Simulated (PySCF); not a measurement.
# C4H7NO: a tour of settings

Aim: see how C4H7NO (`C=C/N=C\OC`) answers to the choice of functional, basis, grid and SCF options.

Programs: PySCF 2.14.0, with density-fitted response routines of our own. Each step states its level of theory. These are calculated values for one molecule, in the gas phase or a continuum, unless marked as measured. Atoms are numbered from 0 throughout.

### Step 1. The molecule as given

13 atoms, charge 0, multiplicity 1; geometry from: GFN2-xTB.

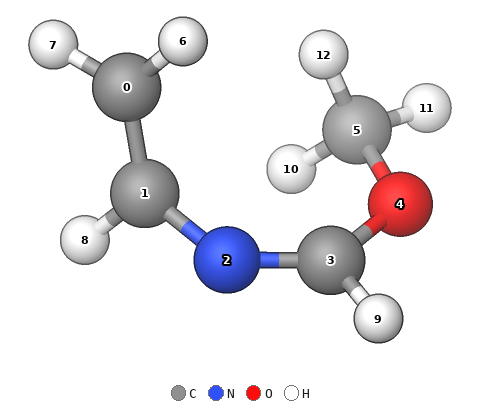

The starting geometry (carbon grey, nitrogen blue, oxygen red, hydrogen white), atoms numbered.

### Step 2. Spin-spin couplings: PBE0/cc-pVDZ

Job settings and geometry (Å):

```
{"job": {"kind": "j", "xc": "PBE0", "basis": "cc-pVDZ", "scf": {"damp": 0.2}}, "charge": 0, "multiplicity": 1}
C      1.801802    -0.408576     0.447164
C      1.215028    -0.162844    -0.719637
N      0.478060     0.952945    -1.029898
C     -0.640583     1.362660    -0.653130
O     -1.614606     0.806238     0.083392
C     -1.473234    -0.522455     0.548949
H      1.650250     0.229527     1.301714
H      2.481748    -1.232013     0.564733
H      1.426378    -0.777555    -1.588001
H     -0.965924     2.343099    -0.991188
H     -1.187553    -1.195625    -0.262208
H     -2.449967    -0.808201     0.936742
H     -0.725787    -0.586713     1.343639
```

Method: PBE0/cc-pVDZ indirect spin-spin coupling, non-relativistic, gas phase.

The run is started by

```
> OMP_NUM_THREADS=1 python probes_run.py task.json out
```

This one command runs all jobs of the session in turn.

Output:

```text
damping 0.20 in the first 6 cycles
final grid: 104640 points
cycle   1  E = -286.1730286549  dE =  9.176e-01  |g| = 5.466e-01  |ddm| = 6.597e+00
cycle   2  E = -286.1889931308  dE = -1.596e-02  |g| = 4.840e-01  |ddm| = 1.373e+00
cycle   3  E = -286.1940736689  dE = -5.081e-03  |g| = 4.589e-01  |ddm| = 1.189e+00
cycle   4  E = -286.1954247654  dE = -1.351e-03  |g| = 4.529e-01  |ddm| = 1.141e+00
cycle   5  E = -286.1964897210  dE = -1.065e-03  |g| = 4.461e-01  |ddm| = 1.115e+00
cycle   6  E = -286.1284078098  dE =  6.808e-02  |g| = 7.294e-01  |ddm| = 1.414e+00
cycle   7  E = -285.9745878689  dE =  1.538e-01  |g| = 1.128e+00  |ddm| = 2.247e+00
cycle   8  E = -286.2319942952  dE = -2.574e-01  |g| = 1.476e-01  |ddm| = 1.421e+00
cycle   9  E = -286.2362751734  dE = -4.281e-03  |g| = 4.461e-02  |ddm| = 2.237e-01
cycle  10  E = -286.2367326955  dE = -4.575e-04  |g| = 5.239e-03  |ddm| = 5.829e-02
cycle  11  E = -286.2367402698  dE = -7.574e-06  |g| = 1.454e-03  |ddm| = 1.151e-02
cycle  12  E = -286.2367407426  dE = -4.729e-07  |g| = 5.213e-04  |ddm| = 2.793e-03
cycle  13  E = -286.2367408087  dE = -6.610e-08  |g| = 2.349e-04  |ddm| = 1.009e-03
cycle  14  E = -286.2367408202  dE = -1.148e-08  |g| = 5.150e-05  |ddm| = 3.046e-04
cycle  15  E = -286.2367408209  dE = -6.332e-10  |g| = 1.396e-05  |ddm| = 9.044e-05
converged SCF energy = -286.2367408209

Indirect spin-spin couplings (Hz)
  i      j    bonds     total        FC       PSO       DSO        SD
  0 C    1 C    1     91.335    99.222    -8.073     0.186         -
  0 C    2 N    2     -1.248    -0.943     0.063     0.018    -0.385
  0 C    3 C    3      6.477     6.542    -0.017    -0.048         -
  0 C    4 O    4     -1.606    -1.299    -0.322     0.015         -
  0 C    5 C    5      1.104     1.126    -0.048     0.026         -
  0 C    6 H    1    154.962   153.814     0.416     0.733         -
  0 C    7 H    1    155.463   154.399     0.395     0.668         -
  0 C    8 H    2      0.611     2.038    -0.917    -0.510         -
  0 C    9 H    4     -1.540    -1.357     0.201    -0.384         -
  0 C   10 H    6      0.804     0.703     0.013     0.088         -
  0 C   11 H    6      1.095     1.141     0.183    -0.229         -
  0 C   12 H    6      1.149     0.984    -0.238     0.403         -
  1 C    2 N    1    -14.395   -16.335     1.887    -0.110     0.162
  1 C    3 C    2     -5.800    -5.456    -0.269    -0.076         -
  1 C    4 O    3     -2.078    -2.044    -0.048     0.014         -
  1 C    5 C    4      0.367     0.298     0.018     0.051         -
  1 C    6 H    2     -3.239    -1.483    -1.330    -0.425         -
  1 C    7 H    2      0.200     1.876    -1.229    -0.447         -
  1 C    8 H    1    155.932   155.034    -0.097     0.995         -
  1 C    9 H    3      8.794     9.137     0.237    -0.580         -
  1 C   10 H    5      0.222    -0.057    -0.165     0.443         -
  1 C   11 H    5     -0.186    -0.136     0.221    -0.271         -
  1 C   12 H    5      0.202     0.076    -0.116     0.241         -
  2 N    3 C    1    -18.660   -21.318     4.453    -0.106    -1.690
  2 N    4 O    2      0.127     2.560    -3.050    -0.018     0.634
  2 N    5 C    3     -1.681    -1.789     0.062     0.006     0.040
  2 N    6 H    3     -0.653    -0.807     0.061    -0.005     0.099
  2 N    7 H    3     -1.775    -1.807    -0.089     0.200    -0.078
  2 N    8 H    2     -3.340    -3.640     0.265     0.066    -0.031
  2 N    9 H    2    -13.213   -13.716     0.513     0.161    -0.172
  2 N   11 H    4      0.274     0.113    -0.051     0.177     0.035
  2 N   12 H    4     -0.205    -0.356     0.087     0.012     0.052
  3 C    4 O    1     23.915    18.812     5.256    -0.153         -
  3 C    5 C    2     -3.284    -2.957    -0.277    -0.050         -
  3 C    6 H    4     -2.010    -2.021    -0.027     0.038         -
  3 C    7 H    4     -2.154    -1.989     0.221    -0.386         -
  3 C    8 H    3      7.512     7.669     0.300    -0.457         -
  3 C    9 H    1    188.981   188.187    -0.394     1.188         -
  3 C   10 H    3      2.143     2.316    -0.172    -0.001         -
  3 C   11 H    3      6.826     7.108     0.311    -0.594         -
  3 C   12 H    3      0.368     0.560    -0.065    -0.127         -
  4 O    5 C    1     10.920    12.153    -1.109    -0.124         -
  4 O    6 H    5      0.261     0.314    -0.042    -0.011         -
  4 O    8 H    4     -0.909    -1.120     0.049     0.161         -
  4 O    9 H    2    -29.680   -30.210     0.425     0.105         -
  4 O   10 H    2     -1.434    -0.896    -0.647     0.110         -
  4 O   11 H    2    -10.925   -10.328    -0.656     0.059         -
  4 O   12 H    2     -1.952    -1.469    -0.586     0.104         -
  5 C    6 H    6      0.408     0.378    -0.078     0.109         -
  5 C    8 H    5     -0.167    -0.147     0.079    -0.098         -
  5 C    9 H    3      7.060     7.365     0.347    -0.651         -
  5 C   10 H    1    140.503   139.680    -0.032     0.855         -
  5 C   11 H    1    135.506   134.707     0.035     0.764         -
  5 C   12 H    1    142.232   141.466    -0.075     0.841         -
  6 H    7 H    2     -2.361    -1.631     2.699    -3.430         -
  6 H    8 H    3      9.754    11.242     1.759    -3.247         -
  6 H   10 H    7     -0.420    -0.322     0.293    -0.391         -
  6 H   11 H    7     -0.336    -0.113     0.547    -0.770         -
  6 H   12 H    7      0.483    -0.165    -1.465     2.113         -
  7 H    8 H    3      5.588     5.944     0.261    -0.618         -
  7 H   10 H    7     -0.321    -0.244     0.151    -0.229         -
  7 H   11 H    7     -0.508    -0.213     0.680    -0.975         -
  8 H    9 H    4     -2.407    -1.815     1.264    -1.856         -
  8 H   10 H    6      0.830     0.552    -0.603     0.881         -
  8 H   11 H    6     -0.313     0.047     0.803    -1.163         -
  8 H   12 H    6      0.298     0.557     0.492    -0.751         -
  9 H   10 H    4     -1.416    -0.705     1.233    -1.944         -
  9 H   11 H    4     -0.898    -0.269     1.387    -2.016         -
  9 H   12 H    4     -1.456    -0.749     1.302    -2.009         -
 10 H   11 H    2    -10.024    -9.440     1.876    -2.460         -
 10 H   12 H    2     -9.751    -9.321     1.668    -2.098         -
 11 H   12 H    2     -9.794    -9.209     1.900    -2.485         -
```

Wall time 15 s (1 thread of Intel Xeon 6975P-C, shared host).

This basis has no tight s functions, so the Fermi-contact terms are rough.

Beyond four bonds or across contacts, the largest of 1 Hz or more: C0–H12 1.1 Hz, C0–C5 1.1 Hz, C0–H11 1.1 Hz.

Couplings of 1 Hz or more over one to four bonds, nine at most for each number, with means over like pairs (isotopes 13C, 1H, 15N, 17O):

```
   pair  bonds  J (Hz)  Fermi contact (Hz)  dihedral (°)
  C3–H9      1   189.0               188.2             –
  C1–H8      1   155.9               155.0             –
  C0–H7      1   155.5               154.4             –
  C0–H6      1   155.0               153.8             –
 C5–H10      1   139.4               138.6             –
  C0–C1      1    91.3                99.2             –
  C3–O4      1    23.9                18.8             –
  N2–C3      1   -18.7               -21.3             –
  C1–N2      1   -14.4               -16.3             –
  O4–H9      2   -29.7               -30.2             –
  N2–H9      2   -13.2               -13.7             –
H10–H11      2    -9.9                -9.3             –
  C1–C3      2    -5.8                -5.5             –
 O4–H10      2    -4.8                -4.2             –
  N2–H8      2    -3.3                -3.6             –
  C3–C5      2    -3.3                -3.0             –
  C1–H6      2    -3.2                -1.5             –
  H6–H7      2    -2.4                -1.6             –
  H6–H8      3     9.8                11.2           176
  C1–H9      3     8.8                 9.1           175
  C3–H8      3     7.5                 7.7           120
  C5–H9      3     7.1                 7.4           175
  C0–C3      3     6.5                 6.5           -70
  H7–H8      3     5.6                 5.9            -1
 C3–H10      3     3.1                 3.3             –
  C1–O4      3    -2.1                -2.0            -9
  N2–H7      3    -1.8                -1.8          -171
  H8–H9      4    -2.4                -1.8             –
  C3–H7      4    -2.2                -2.0             –
  C3–H6      4    -2.0                -2.0             –
  C0–O4      4    -1.6                -1.3             –
  C0–H9      4    -1.5                -1.4             –
 H9–H10      4    -1.3                -0.6             –
```

Means hide unlike values in this fixed geometry: O4–H10 from -10.9 to -1.4 Hz; C3–H10 from 0.4 to 6.8 Hz. They hold only if the pairs exchange fast.

The spin-dipole term was solved for some atoms only; pairs without it lack that part.

The response was solved for the nuclei of C, H, N alone, so couplings that need other nuclei can be missing.

Quadrupole couplings from the field gradients of the same density:

```
atom  isotope  eQq/h (MHz)     η
  O4      17O        -10.2  0.49
  N2      14N       -3.622  0.28
```

### Step 3. Excited states and response: HSE06/pcSseg-0

Same as in step 2 but for these lines:

```diff
@@ -1,2 +1,2 @@
-{"job": {"kind": "j", "xc": "PBE0", "basis": "cc-pVDZ", "scf": {"damp": 0.2}}, "charge": 0, "multiplicity": 1}
+{"job": {"kind": "uv", "xc": "HSE06", "basis": "pcSseg-0", "nstates": 12, "ntriplets": 5, "tda": true, "scf": {"level_shift": 0.2}}, "charge": 0, "multiplicity": 1}
 C      1.801802    -0.408576     0.447164
```

Level: TDA HSE06/pcSseg-0, vertical, gas phase, core orbitals frozen in the response.

Output:

```text
final grid: 104640 points
cycle   1  E = -285.5140686006  dE =  8.616e-01  |g| = 5.485e-01  |ddm| = 3.539e+00
cycle   2  E = -285.5295424400  dE = -1.547e-02  |g| = 5.556e-01  |ddm| = 9.267e-01
cycle   3  E = -285.5833538611  dE = -5.381e-02  |g| = 1.022e-01  |ddm| = 3.140e-01
cycle   4  E = -285.5856367610  dE = -2.283e-03  |g| = 3.621e-02  |ddm| = 1.057e-01
cycle   5  E = -285.5858719261  dE = -2.352e-04  |g| = 7.476e-03  |ddm| = 3.013e-02
cycle   6  E = -285.5858833286  dE = -1.140e-05  |g| = 4.616e-03  |ddm| = 1.161e-02
cycle   7  E = -285.5858876220  dE = -4.293e-06  |g| = 1.071e-03  |ddm| = 3.930e-03
cycle   8  E = -285.5858878824  dE = -2.603e-07  |g| = 3.350e-04  |ddm| = 1.069e-03
cycle   9  E = -285.5858879292  dE = -4.682e-08  |g| = 8.769e-05  |ddm| = 4.502e-04
cycle  10  E = -285.5858879317  dE = -2.527e-09  |g| = 2.263e-05  |ddm| = 1.967e-04
cycle  11  E = -285.5858879320  dE = -2.860e-10  |g| = 7.256e-06  |ddm| = 6.260e-05
level shift removed, Fock matrix diagonalised once more
converged SCF energy = -285.5858879320

Static polarisability (au): isotropic 48.101, principal 35.040 45.455 63.810

Singlet excitations
state   eV       nm        f      main configurations
  1   5.1700    239.8   0.03175   H->L 0.72, H->L+1 0.25
  2   6.8774    180.3   0.15259   H->L+1 0.37, H-1->L+1 0.30, H-1->L 0.12
  3   7.0923    174.8   0.23550   H-1->L 0.35, H-1->L+1 0.23, H->L+1 0.23
  4   7.6835    161.4   0.10612   H->L+2 0.75, H-1->L+1 0.09
  5   7.7655    159.7   0.06530   H-1->L 0.24, H-1->L+1 0.22, H-2->L 0.20
  6   8.2634    150.0   0.01867   H-2->L 0.33, H->L+4 0.30, H->L+3 0.21
  7   8.2976    149.4   0.01898   H->L+3 0.33, H-2->L 0.20, H->L+4 0.09
  8   8.6080    144.0   0.03097   H->L+4 0.54, H->L+3 0.36
  9   8.6974    142.6   0.00180   H->L+5 0.89
 10   8.7315    142.0   0.02957   H-3->L 0.68
 11   9.0094    137.6   0.01738   H->L+6 0.72, H-1->L+2 0.19
 12   9.1602    135.4   0.02911   H->L+7 0.33, H-1->L+2 0.26, H->L+6 0.13

Triplet excitations (Tamm-Dancoff, eV): 3.9450 4.6944 5.1660 6.8317 7.3586
```

Run time: 9.9 s. Hardware: 1 thread of Intel Xeon 6975P-C, shared host.

Frontier orbitals and where they lie:

```
orbital     eV                        atoms
 HOMO−3  -9.66    O4 58 %, C5 12 %, H10 7 %
 HOMO−2  -9.02    C1 32 %, N2 30 %, C0 13 %
 HOMO−1  -7.47     N2 40 %, O4 36 %, C3 7 %
   HOMO  -5.96    C0 41 %, N2 37 %, C1 11 %
   LUMO  -0.15    C3 37 %, N2 20 %, C0 18 %
 LUMO+1   0.55    C1 32 %, C0 24 %, N2 17 %
 LUMO+2   2.22  C5 26 %, H10 16 %, H12 15 %
```

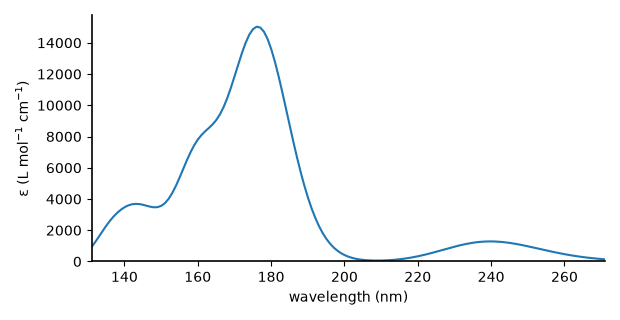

Absorption spectrum: each of the 12 states is a Gaussian band of 0.4 eV half-width at 1/e. Beyond the last state computed it falls off for lack of states.

Ground-state properties from the same run:

```
           property  computed
  dipole moment (D)      2.13
polarisability (Å³)      7.13
 HOMO–LUMO gap (eV)      5.82
      −ε(HOMO) (eV)      5.96
```

### Step 4. Shielding tensors: PW91/3-21G

Same as in step 3 but for these lines:

```diff
@@ -1,2 +1,2 @@
-{"job": {"kind": "uv", "xc": "HSE06", "basis": "pcSseg-0", "nstates": 12, "ntriplets": 5, "tda": true, "scf": {"level_shift": 0.2}}, "charge": 0, "multiplicity": 1}
+{"job": {"kind": "nmr", "xc": "PW91", "basis": "3-21G", "pop": true, "scf": {"conv": 1e-07}, "grid": 1}, "charge": 0, "multiplicity": 1}
 C      1.801802    -0.408576     0.447164
```

With the program's defaults for keys left out, this is: GIAO PW91/3-21G NMR shielding, non-relativistic, gas phase.

Output:

```text
final grid: 48328 points
cycle   1  E = -284.7794584944  dE =  6.587e-01  |g| = 6.068e-01  |ddm| = 3.579e+00
cycle   2  E = -284.6246279965  dE =  1.548e-01  |g| = 1.055e+00  |ddm| = 1.569e+00
cycle   3  E = -284.8549738365  dE = -2.303e-01  |g| = 1.589e-01  |ddm| = 9.840e-01
cycle   4  E = -284.8589688734  dE = -3.995e-03  |g| = 1.119e-01  |ddm| = 2.760e-01
cycle   5  E = -284.8617075824  dE = -2.739e-03  |g| = 2.507e-02  |ddm| = 1.127e-01
cycle   6  E = -284.8618612441  dE = -1.537e-04  |g| = 4.933e-03  |ddm| = 2.900e-02
cycle   7  E = -284.8618642045  dE = -2.960e-06  |g| = 3.306e-03  |ddm| = 8.302e-03
cycle   8  E = -284.8618673202  dE = -3.116e-06  |g| = 2.722e-04  |ddm| = 3.875e-03
cycle   9  E = -284.8618673394  dE = -1.918e-08  |g| = 9.959e-05  |ddm| = 4.079e-04
converged SCF energy = -284.8618673394

GIAO shielding tensors (ppm)
atom      isotropic    diamagn.    paramagn.     s11        s22        s33       span
  0 C      122.627     255.124    -132.497     57.866    130.984    179.029    121.163
  1 C       85.927     251.598    -165.671      4.569     98.376    154.837    150.268
  2 N       42.136     336.639    -294.503    -59.285      0.248    185.446    244.731
  3 C       86.762     247.161    -160.399     25.788    107.516    126.981    101.193
  4 O      196.065     399.250    -203.185     64.625    240.383    283.187    218.562
  5 C      149.684     249.943    -100.259    127.432    138.465    183.154     55.722
  6 H       28.859      32.026      -3.168     26.232     27.985     32.359      6.127
  7 H       28.825      30.905      -2.080     26.645     27.877     31.955      5.310
  8 H       26.294      30.074      -3.780     24.604     26.255     28.023      3.419
  9 H       25.925      27.532      -1.608     20.987     25.654     31.133     10.146
 10 H       28.990      30.941      -1.951     25.681     27.663     33.626      7.945
 11 H       28.704      30.296      -1.592     24.609     27.440     34.063      9.454
 12 H       28.989      30.853      -1.864     25.730     28.006     33.232      7.503
```

Run time: 5.9 s. Hardware: 1 thread of Intel Xeon 6975P-C, shared host.

The references, computed at this level on geometries of the same kind, shield at (ppm): 1H TMS 33.14, 13C TMS 205.1, 15N NH3 265.1, 17O H2O 325.5. Their shielding less the atom's gives the shift. The references are single molecules in the gas phase, so shifts against H2O, NH3, PH3, H3PO4 or CFCl3 are not on the usual liquid scales and can be off by tens of ppm. Atoms listed in one row are averaged.

```
        atoms                              environment  σ (ppm)  δ (ppm)
           C1                                alkene CH     85.9    119.2
           C3                               C=N carbon     86.8    118.3
           C0                     terminal =CH2 carbon    122.6     82.5
           C5                methyl carbon bonded to O    149.7     55.4
           H9                 hydrogen on a C=N carbon    25.92     7.22
           H8                 hydrogen on an alkene CH    26.29     6.85
           H7       hydrogen on a terminal =CH2 carbon    28.83     4.32
           H6       hydrogen on a terminal =CH2 carbon    28.86     4.28
H10, H11, H12  hydrogen on a methyl carbon bonded to O    28.89     4.25
           N2                           imine nitrogen     42.1    223.0
           O4                             ether oxygen    196.1    129.4
```

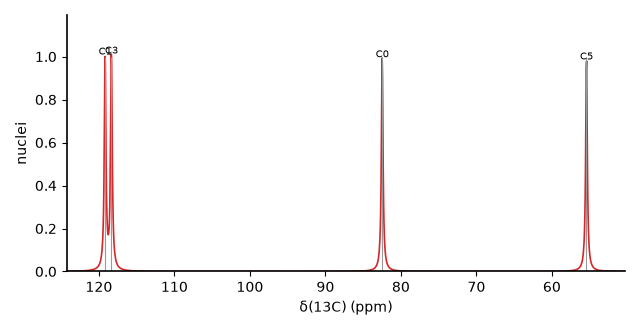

13C lines at the computed shifts, without couplings. Lines are broadened to a width of 0.26 ppm (Lorentzian).

The run also stored atomic charges by several schemes (e):

```
atoms  Mulliken    IAO  Hirshfeld  ESP fit
   C0     -0.42  -0.39      -0.13    -0.76
   C1     -0.03  -0.07       0.00     0.31
   N2     -0.51  -0.25      -0.14    -0.59
   C3      0.28   0.14       0.09     0.56
   O4     -0.45  -0.27      -0.07    -0.38
   C5     -0.38  -0.25      -0.01     0.00
```

Hirshfeld charges:

C0 -0.13; C1 0.00; N2 -0.14; C3 0.09; O4 -0.07; C5 -0.01; H6 0.03; H7 0.04; H8 0.04; H9 0.05; H10 0.03; H11 0.04; H12 0.03

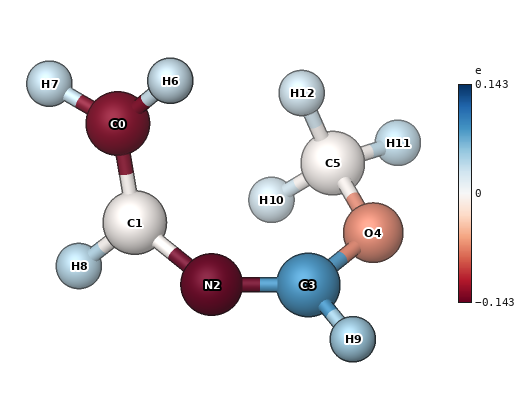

Hirshfeld charges, as colours on the atoms.

Mayer bond orders: C0–C1 1.76, C1–N2 1.05, N2–C3 1.72, C3–O4 1.06, O4–C5 0.86.

(Continued in part 2 of 2.)
